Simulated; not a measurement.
**NaI (model cell, started as CsCl type): phonons and vibrational spectra**

Task: relax NaI (model cell, started as CsCl type), then find its harmonic phonons.

Calculated with an electronic-structure code; DFT PBEsol, scalar-relativistic, plane waves, PAW; PAW set soft_1.

The structure was built from a prototype and need not be the compound's stable phase.

### Step 1. The structure

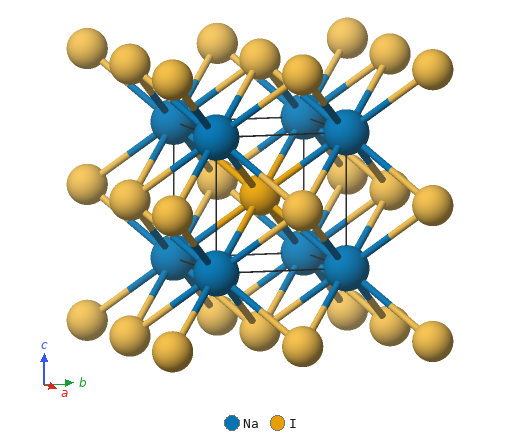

Start, viewed slightly off an axis; sodium blue, iodine orange. Some periodic images of atoms are drawn too.

### Step 2. Relaxation

The cell and atoms are relaxed, since residual forces and stress would shift the frequencies.

File input.yaml:

```yaml
crystal:
  lattice:
    - [3.86686, 0.0, 0.0]
    - [0.0, 3.86686, 0.0]
    - [0.0, 0.0, 3.86686]
  atoms:
    - { symbol: Na, position: [0.0, 0.0, 0.0] }
    - { symbol: I, position: [0.5, 0.5, 0.5] }
kpoints:
  mp_grid: { grid: [6, 6, 6] }
hamiltonian:
  xc: pbesol
  pseudopotentials: { kind: paw, paw: { folder: soft_1 }, xc_functional: pbe }
scf:
  occupations: { method: gaussian, width: 0.02 }
output:
  forces: true
  stress: true
  eigenvalues: true
  write_density: true
  write_potential: true
  elf: true
  volumetric_format: npy
relax:
  adjacent_minimum: "off"
  f_tol: 0.005
  max_steps: 80
  cell: { stress_tol: 0.05 }
```

Launch:

```bash
$ dft run input.yaml --threads 4 --pin off --max-ram 10240MiB --backend cpu --events-out ev --progress --plain --runs-dir out
```

Numbers of over 12 decimals in the logs are rounded to 6 here.

Output:

```text
Engine: dft, x86_64-unknown-linux-gnu
Pseudopotentials: kind: paw
Pseudopotential: Na, paw, valence charge 9, recommended cutoff 420 eV (normal), soft_1/Na.paw
Pseudopotential: I, paw, valence charge 17, recommended cutoff 420 eV (normal), soft_1/I.paw
Functional definition: PBEsol
  exchange = pbesol_x
  correlation = pbesol_c
Crystal: 2 atoms, lattice volume = 57.820 Å³
Basis set: ecut = 420 eV, 1141 PW (Γ), exchange–correlation on 54×54×54 points (8 copies of the dense FFT grid, shifted against one another)
Bands: 17, of which v1, the nominal top of the filled ones, is band 13 counted from 1 (12 counted from 0)
Symmetry: 48 space group operations
Space group: Pm-3m (ITA 221), of the structure as read, at distance tolerance 3.9e-5 Å
k-points: 20 of 216
Non-local potential: Na, projectors of the file, l = 0: 3, l = 1: 2, l = 2: 1
Non-local potential: I, projectors of the file, l = 0: 2, l = 1: 2, l = 2: 2, l = 3: 1
PAW form: soft (Blöchl's): semilocal exchange-correlation on the pseudo side does not see the compensation charge
PAW frozen core: Na, regenerated for the run's functional, and the local potential with it (the file was generated under x = pbe(κ = 0.804, μ = 0.219515), c = pbe(β = 0.066725))
PAW frozen core: I, regenerated for the run's functional, and the local potential with it (the file was generated under x = pbe(κ = 0.804, μ = 0.219515), c = pbe(β = 0.066725))
PAW one-centre angular grid: Na, 110 points (default); XC on 64 Gauss nodes
PAW one-centre angular grid: I, 590 points (default); XC on 64 Gauss nodes
Initial density: superposition of atomic densities (chi_scale 0.1, normalization cell, long waves kept (reshape's long-wave potential 0.00 eV rms))
Initial wavefunctions: pseudopotential atomic-orbital guess
Functional: x = pbesol(κ = 0.804, μ = 0.123457), c = pbesol(β = 0.046)
SCF iter   1: F=—  HF=-8911.589903 eV  |F-HF|=—  |Δ(HF+E_count)|=         —  Δρ=6.42e-2  dr2=2.27e0  ethr=3.10e-3  ⟨swp⟩=7.0  Hψ=1875  notcnv=0
preconditioner: auto → Resta (q_TF=auto, 2.388 Å⁻¹)  ε∞=2.9  [insulator: Δε(μ)=0.964 eV  Ē_g=9.930 eV  σ=0.020 eV  W_gap=1.00  n_scr=18 (ndim 8)  ℏωp=13.8 eV  f_vac=0.000  D(μ)=0.00/eV (n_scr^D=0)  ε∞_Penn≈2.9]
SCF iter   2: F=—  HF=-8910.620684 eV  |F-HF|=—  |Δ(HF+E_count)|=   9.69e-1  Δρ=2.16e-2  dr2=3.68e-1  ethr=3.10e-3  ⟨swp⟩=3.0  Hψ=917  notcnv=0
SCF iter   3: F=—  HF=-8910.473402 eV  |F-HF|=—  |Δ(HF+E_count)|=   1.47e-1  Δρ=5.88e-3  dr2=2.53e-2  ethr=1.41e-3  ⟨swp⟩=3.0  Hψ=635  notcnv=0
SCF iter   4: F=—  HF=-8910.468477 eV  |F-HF|=—  |Δ(HF+E_count)|=   4.93e-3  Δρ=1.25e-3  dr2=8.72e-4  ethr=9.74e-5  ⟨swp⟩=3.9  Hψ=731  notcnv=0
SCF iter   5: F=—  HF=-8910.468680 eV  |F-HF|=—  |Δ(HF+E_count)|=   2.03e-4  Δρ=1.75e-4  dr2=2.12e-5  ethr=3.36e-6  ⟨swp⟩=3.0  Hψ=677  notcnv=0
SCF iter   6: F=—  HF=-8910.468657 eV  |F-HF|=—  |Δ(HF+E_count)|=   2.29e-5  Δρ=7.38e-5  dr2=2.40e-6  ethr=8.16e-8  ⟨swp⟩=2.0  Hψ=580  notcnv=0
SCF iter   7: F=-8910.468660 eV  HF=-8910.468660 eV  |F-HF|=9.38e-8  |Δ(HF+E_count)|=   3.10e-6  Δρ=1.28e-5  dr2=9.39e-8  ethr=3.85e-10  ⟨swp⟩=8.9  Hψ=2669  notcnv=0
SCF 1 converged in 7 iterations: F = -8910.468660 eV  dr2 = 9.39e-8
  greatest PAW one-centre occupation: 0.999 electrons in one spin orbital (limit 2), on the Na atom at site 0 (counted from 0), in its partial waves of l = 0
relax step   1: F+E_penalty+E_count = -8910.46866019 eV  Δ(F+E_penalty+E_count) = +0.000e0 eV  max|allowed force component| = 9.203e-31 eV/Å  Δτ_max = 0.0000 Å  P = +2.196 GPa  Ω = 57.820 Å³  (7 SCF iters, dr2 threshold 1.00e-7 eV, accepted)
Crystal: 2 atoms, lattice volume = 60.914 Å³
Basis set: ecut = 420 eV, 1213 PW (Γ), exchange–correlation on 54×54×54 points (8 copies of the dense FFT grid, shifted against one another)
Initial density: handed on by an earlier stage of this run
Initial wavefunctions: those handed on with the density
iter 1 solved again at ethr=1.51e-5 eV; its pass at ethr=3.10e-3 eV (dr2=3.93e-3 eV) is discarded
SCF iter   1: F=—  HF=-8910.499535 eV  |F-HF|=—  |Δ(HF+E_count)|=         —  Δρ=2.02e-3  dr2=4.07e-3  ethr=1.51e-5  ⟨swp⟩=2.2  Hψ=2523  notcnv=0
preconditioner: auto → Resta (q_TF=auto, 2.367 Å⁻¹)  ε∞=2.6  [insulator: Δε(μ)=2.394 eV  Ē_g=10.614 eV  σ=0.020 eV  W_gap=1.00  n_scr=18 (ndim 8)  ℏωp=13.5 eV  f_vac=0.028  D(μ)=0.00/eV (n_scr^D=0)  ε∞_Penn≈2.6]
SCF iter   2: F=—  HF=-8910.497825 eV  |F-HF|=—  |Δ(HF+E_count)|=   1.71e-3  Δρ=9.14e-4  dr2=9.46e-4  ethr=1.51e-5  ⟨swp⟩=2.1  Hψ=562  notcnv=0
SCF iter   3: F=—  HF=-8910.497347 eV  |F-HF|=—  |Δ(HF+E_count)|=   4.77e-4  Δρ=2.57e-4  dr2=7.17e-5  ethr=3.64e-6  ⟨swp⟩=2.0  Hψ=467  notcnv=0
SCF iter   4: F=—  HF=-8910.497299 eV  |F-HF|=—  |Δ(HF+E_count)|=   4.77e-5  Δρ=7.44e-5  dr2=3.32e-6  ethr=2.76e-7  ⟨swp⟩=2.1  Hψ=452  notcnv=0
SCF iter   5: F=-8910.497300 eV  HF=-8910.497300 eV  |F-HF|=5.18e-8  |Δ(HF+E_count)|=   2.86e-7  Δρ=9.14e-6  dr2=3.57e-8  ethr=7.69e-10  ⟨swp⟩=9.8  Hψ=2717  notcnv=0
SCF 2 converged in 5 iterations: F = -8910.497300 eV  dr2 = 3.57e-8
relax step   2: F+E_penalty+E_count = -8910.49729975 eV  Δ(F+E_penalty+E_count) = -2.864e-2 eV  max|allowed force component| = 3.747e-30 eV/Å  Δτ_max = 0.0000 Å  P = +0.858 GPa  Ω = 60.914 Å³  energy of the carried Pulay correction = -2.421e-4 eV  (5 SCF iters, dr2 threshold 2.00e-7 eV, accepted)
Crystal: 2 atoms, lattice volume = 63.079 Å³
Basis set: ecut = 420 eV, 1237 PW (Γ), exchange–correlation on 54×54×54 points (8 copies of the dense FFT grid, shifted against one another)
iter 1 solved again at ethr=7.39e-6 eV; its pass at ethr=3.10e-3 eV (dr2=1.92e-3 eV) is discarded
SCF iter   1: F=—  HF=-8910.504705 eV  |F-HF|=—  |Δ(HF+E_count)|=         —  Δρ=1.35e-3  dr2=1.98e-3  ethr=7.39e-6  ⟨swp⟩=2.0  Hψ=2439  notcnv=0
preconditioner: auto → Resta (q_TF=auto, 2.354 Å⁻¹)  ε∞=2.6  [insulator: Δε(μ)=2.320 eV  Ē_g=10.473 eV  σ=0.020 eV  W_gap=1.00  n_scr=18 (ndim 8)  ℏωp=13.2 eV  f_vac=0.049  D(μ)=0.00/eV (n_scr^D=0)  ε∞_Penn≈2.6]
SCF iter   2: F=—  HF=-8910.503879 eV  |F-HF|=—  |Δ(HF+E_count)|=   8.27e-4  Δρ=6.08e-4  dr2=4.57e-4  ethr=7.39e-6  ⟨swp⟩=2.0  Hψ=555  notcnv=0
SCF iter   3: F=—  HF=-8910.503648 eV  |F-HF|=—  |Δ(HF+E_count)|=   2.31e-4  Δρ=1.73e-4  dr2=3.41e-5  ethr=1.76e-6  ⟨swp⟩=1.9  Hψ=446  notcnv=0
SCF iter   4: F=—  HF=-8910.503622 eV  |F-HF|=—  |Δ(HF+E_count)|=   2.55e-5  Δρ=4.99e-5  dr2=1.61e-6  ethr=1.31e-7  ⟨swp⟩=2.1  Hψ=446  notcnv=0
SCF iter   5: F=-8910.503622 eV  HF=-8910.503622 eV  |F-HF|=2.42e-8  |Δ(HF+E_count)|=   1.29e-7  Δρ=7.04e-6  dr2=2.20e-8  ethr=7.69e-10  ⟨swp⟩=12.7  Hψ=2757  notcnv=0
SCF 3 converged in 5 iterations: F = -8910.503622 eV  dr2 = 2.20e-8
relax step   3: F+E_penalty+E_count = -8910.50362218 eV  Δ(F+E_penalty+E_count) = -6.322e-3 eV  max|allowed force component| = 7.601e-32 eV/Å  Δτ_max = 0.0000 Å  P = +0.125 GPa  Ω = 63.079 Å³  energy of the carried Pulay correction = -4.018e-4 eV  (5 SCF iters, dr2 threshold 2.00e-7 eV, accepted)
[...]
relax step   4: F+E_penalty+E_count = -8910.50375521 eV  Δ(F+E_penalty+E_count) = -1.330e-4 eV  max|allowed force component| = 2.136e-31 eV/Å  Δτ_max = 0.0000 Å  P = +0.005 GPa  Ω = 63.481 Å³  energy of the carried Pulay correction = -4.306e-4 eV  (5 SCF iters, dr2 threshold 3.92e-8 eV, accepted)
Initial wavefunctions: pseudopotential atomic-orbital guess (no wavefunctions were taken with the density)
iter 1 solved again at ethr=4.50e-6 eV; its pass at ethr=3.10e-3 eV (dr2=1.17e-3 eV) is discarded
SCF iter   1: F=—  HF=-8910.503833 eV  |F-HF|=—  |Δ(HF+E_count)|=         —  Δρ=2.17e-4  dr2=9.51e-7  ethr=4.50e-6  ⟨swp⟩=2.9  Hψ=2754  notcnv=0
eigensolver tolerance schedule: the retry pair's looser diagonalisation over-reported the residual by 1228.65 of it (diagonalisation noise at an unbounded share of the residual, at the tolerance the schedule requests for it); recorded, not acted on — ethr = c·dr2/N_el stays at c = 1.0e-1
preconditioner: auto → Resta (q_TF=auto, 2.351 Å⁻¹)  ε∞=2.6  [insulator: Δε(μ)=2.264 eV  Ē_g=10.419 eV  σ=0.020 eV  W_gap=1.00  n_scr=18 (ndim 8)  ℏωp=13.2 eV  f_vac=0.048  D(μ)=0.00/eV (n_scr^D=0)  ε∞_Penn≈2.6]
SCF iter   2: F=—  HF=-8910.504001 eV  |F-HF|=—  |Δ(HF+E_count)|=   1.69e-4  Δρ=1.09e-4  dr2=2.15e-7  ethr=3.66e-9  ⟨swp⟩=3.0  Hψ=651  notcnv=0
SCF iter   3: F=—  HF=-8910.504071 eV  |F-HF|=—  |Δ(HF+E_count)|=   6.95e-5  Δρ=2.08e-5  dr2=1.73e-8  ethr=8.27e-10  ⟨swp⟩=2.0  Hψ=600  notcnv=0
SCF iter   4: F=—  HF=-8910.504073 eV  |F-HF|=—  |Δ(HF+E_count)|=   2.29e-6  Δρ=3.75e-6  dr2=1.10e-9  ethr=6.64e-11  ⟨swp⟩=2.0  Hψ=600  notcnv=0
SCF iter   5: F=—  HF=-8910.504073 eV  |F-HF|=—  |Δ(HF+E_count)|=   7.07e-8  Δρ=3.09e-7  dr2=3.73e-11  ethr=4.24e-12  ⟨swp⟩=2.0  Hψ=600  notcnv=0
SCF iter   6: F=-8910.504073 eV  HF=-8910.504073 eV  |F-HF|=3.64e-12  |Δ(HF+E_count)|=  1.73e-10  Δρ=6.12e-8  dr2=2.19e-12  ethr=1.00e-12  ⟨swp⟩=7.0  Hψ=1678  notcnv=0
SCF 5 converged in 6 iterations: F = -8910.504073 eV  dr2 = 2.19e-12
relax step   5: F+E_penalty+E_count = -8910.50407311 eV  Δ(F+E_penalty+E_count) = -3.179e-4 eV  max|allowed force component| = 1.284e-31 eV/Å  Δτ_max = 0.0000 Å  P = -0.002 GPa  Ω = 63.481 Å³  stress off target by 1.71e-3 GPa  SCF on the basis re-selected at this cell (its energy is not comparable with the rows above)  (6 SCF iters)
basis re-selected at this cell: Δ(F+E_penalty+E_count) = -3.179e-4 eV, ΔP = -0.006 GPa vs the last step (what re-selecting the basis moved, of the pressure what is left beyond the Pulay correction that the steps carried, after the strain that the cell walked since its last selection, with what the two solves' SCF thresholds leave and, on support functions, any second-order correction that the steps lacked; it is no m [...]
SCF converged after 6 iterations
Free energy (F): -8910.504073 eV
Harris-Foulkes:  -8910.504073 eV  (|F-HF|=3.64e-12)
Internal energy: -8910.504073 eV  (E = F + TS)
E sigma→0 (E₀):  -8910.504073 eV
Fermi energy:    5.705759 eV
--- Per-component energies (eV) ---
  E_band       = -595.776160
  E_kinetic    = 273.126828
  E_local      = -3543.531046  (includes V_loc(G=0)·N_el)
  E_nonlocal   = 396.981160
  E_hartree    = 1432.090408
  E_xc         = -143.882259
  E_vxc        = -158.377570  (∫ρ·V_xc dr)
  E_paw        = -4988.123736  (= ΣΔE_a)
  E_vpaw       = -428.153933  (= ΣTr[D̂ρ^β])
  E_aug_tail   = -0.002456  (compensation charges beyond the density's cutoff)
  E_ewald      = -2337.629801
  E_core_change = 0.466830  (= ΣΔE_core)
  E_smearing   = -0.000000  (= −TS)
  E_closure    = -0.000000  (closes the sum)
  Σ components = -8910.504073   (vs F -8910.504073, Δ=0.00e0)
--- Forces (eV/Å), atoms counted from 1 ---
  atom   1  Na    -0.00000000     0.00000000     0.00000000
  atom   2  I     -0.00000000    -0.00000000     0.00000000
  max |Σ_I F_I| component: 2.69e-31 eV/Å
--- Stress (GPa, compression-positive) ---
       -0.001715      -0.000000       0.000000
       -0.000000      -0.001715       0.000000
        0.000000       0.000000      -0.001715
  P = ⅓ Tr σ = -0.0017 GPa (-0.017 kbar)
--- Band table (eV; the first three rows and the last of 20) ---
  k-point 0: bands = [... 9 lower, -7.4471, 3.8684, 3.8684, 3.8684, 6.8376, 9.9903, 9.9903, 15.9340]
  k-point 1: bands = [... 9 lower, -7.3625, 2.8746, 3.9502, 3.9502, 7.5513, 10.2240, 10.8731, 14.4616]
  k-point 2: bands = [... 9 lower, -7.1804, 1.5845, 4.1257, 4.1257, 8.5114, 10.8887, 11.5853, 13.0404]
  k-point 19: bands = [... 9 lower, -6.4640, 2.3120, 2.3120, 2.3120, 8.5924, 8.5924, 8.5924, 11.2708]
--- Relaxed structure (4 steps of the walk, 4 accepted, 1 SCFs on fresh bases) ---
  F+E_penalty+E_count = -8910.50407311 eV   max|allowed force component| = 1.284e-31 eV/Å   (the final SCF, on the basis selected at the relaxed cell)
  cell:  # Å, volume = 63.4806 Å³
    - [3.989150, 0, 0]
    - [0, 3.989150, 0.0]
    - [0, 0.0, 3.989150]
  atoms:
    - { symbol: Na, position: [0, 0, 0] }
    - { symbol: I, position: [0.5, 0.5, 0.5] }
```

Elapsed: 2.2 s, on 4 threads of AMD EPYC 7R13 (Zen 3), shared host; peak memory 0.4 GiB; 6.6 s of CPU time.

Step by step:

```csv
step,energy less that of the first step (eV),largest force component (eV/Å),pressure (GPa),volume (Å³)
1,0.0000,0.0000,2.20,57.82
2,-0.0286,0.0000,0.86,60.91
3,-0.0350,0.0000,0.13,63.08
4,-0.0351,0.0000,0.00,63.48
5*,-0.0354,0.0000,0.00,63.48
```

Relaxation steps marked * repeat the geometry before them on a plane-wave basis chosen anew for their cell, so energy and pressure can jump there.

Forces are held to the 48 operations that the run works with; a distortion that breaks them can't arise in this run.

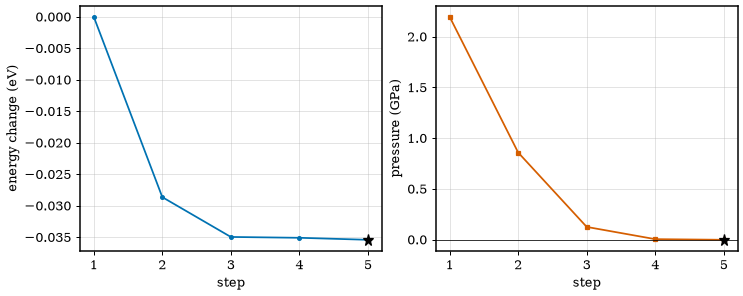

Energy and pressure along the relaxation. Stars mark steps on a basis chosen anew.

```csv
"conventional cell, symmetrised",before,after,change
a (Å),3.867,3.989,+3.2 %
b (Å),3.867,3.989,+3.2 %
c (Å),3.867,3.989,+3.2 %
volume (Å³/atom),28.91,31.74,+9.8 %
```

The relaxed structure:

```
Na I
1.0
     3.98915    0.00000    0.00000
     0.00000    3.98915    0.00000
     0.00000    0.00000    3.98915
Na I
1 1
Direct
  0.00000 0.00000 0.00000
  0.50000 0.50000 0.50000
```

Numbers from this step:

- pressure: -0.001715 GPa
- gap on the k-mesh: 2.264 eV
- volume per atom: 31.74 Å³
- direct gap on mesh: 2.662 eV

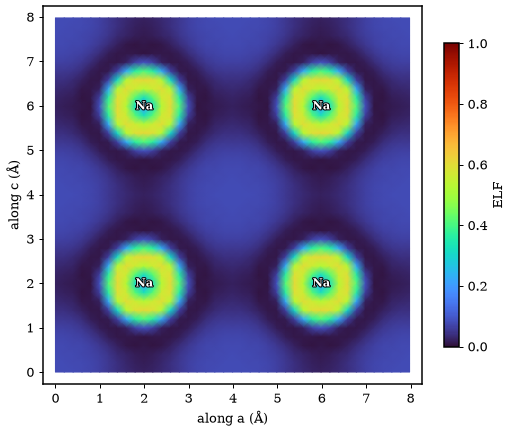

ELF in the ac plane at fractional y = 0.000, with atoms of Na within 0.2 Å of it. It is the smooth field of the valence electrons, not physical close to the nuclei. The map starts off the cell's origin, so that atoms lie inside it.

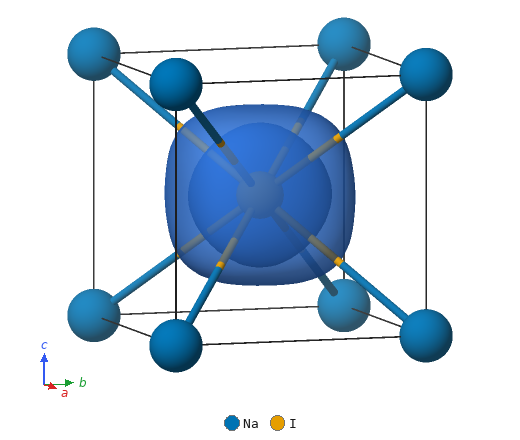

Surface of ELF = 0.71.

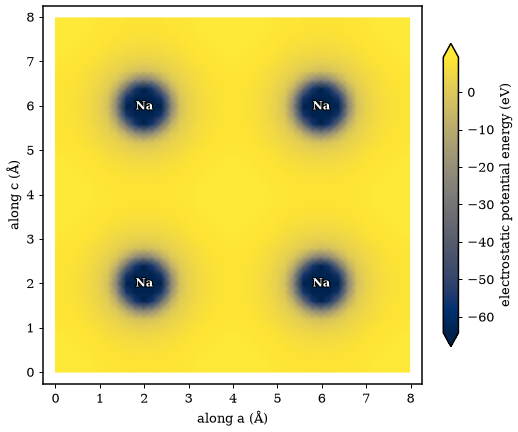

Electrostatic potential energy in the ac plane at fractional y = 0.000, with atoms of Na within 0.2 Å of it. With pseudopotentials it is smooth inside the atoms' cores, unlike the true potential. The map starts off the cell's origin, so that atoms lie inside it.

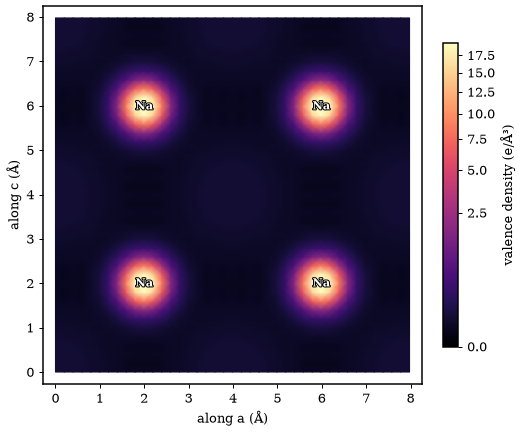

Valence density in the ac plane at fractional y = 0.000, with atoms of Na within 0.2 Å of it. It is the smooth field of the valence electrons, not physical close to the nuclei. The map starts off the cell's origin, so that atoms lie inside it. The colour scale is stretched toward low values.

In this step the volume went from 28.91 to 31.74 Å³/atom.

### Step 3. Relaxation

The relaxation is repeated from its end on the same settings, as a check that it has come to rest.

input.yaml, the sections that differ from step 2:

```yaml
crystal:
  lattice:
    - [3.9891501308, 0.0, 0.0]
    - [0.0, 3.9891501308, 0.0]
    - [0.0, 0.0, 3.9891501308]
  atoms:
    - { symbol: Na, position: [0.0, 0.0, 0.0] }
    - { symbol: I, position: [0.5, 0.5, 0.5] }
output:
  forces: true
  stress: true
  eigenvalues: true
# kpoints, hamiltonian, scf, relax: as in step 2
```

Output:

```text
[...]
Crystal: 2 atoms, lattice volume = 63.481 Å³
Basis set: ecut = 420 eV, 1237 PW (Γ), exchange–correlation on 54×54×54 points (8 copies of the dense FFT grid, shifted against one another)
Bands: 17, of which v1, the nominal top of the filled ones, is band 13 counted from 1 (12 counted from 0)
Symmetry: 48 space group operations
[...]
k-points: 20 of 216
[...]
k-point 19: bands = [... 9 lower, -6.4640, 2.3120, 2.3120, 2.3120, 8.5924, 8.5924, 8.5924, 11.2709]
--- Relaxed structure (1 steps of the walk, 1 accepted, 1 SCFs on fresh bases) ---
[...]
cell:  # Å, volume = 63.4806 Å³
    - [3.9891501308, 0.0, 0.0]
    - [0.0, 3.9891501308, 0.0]
    - [0.0, 0.0, 3.9891501308]
  atoms:
    - { symbol: Na, position: [0.0, 0.0, 0.0] }
    - { symbol: I, position: [0.5, 0.5, 0.5] }
[key lines of the parts left out:]
SCF converged after 6 iterations
Free energy (F): -8910.504073 eV
Fermi energy:    5.705758 eV
P = ⅓ Tr σ = -0.0017 GPa (-0.017 kbar)
```

The job ended after 1.1 s (4 threads; peak memory 0.39 GiB; 3.1 s of CPU time).

Little changed from the start: no atom moved by 0.005 Å and no cell edge by 0.1 %.

This step gave:

```
pressure : -0.001714 GPa
```

In this step the volume went from 31.74 to 31.74 Å³/atom.

(Continued in part 2 of 3.)

[Logs are printed without paths, hosts, clocks, repeated set-up lines and the standing remarks that a program may print on its own settings, such as how far it seeks lower states.]

[Hosts, paths, dates, database ids (printed as entryN), source tags and the programs' standing remarks are cut or masked in the printed files.]
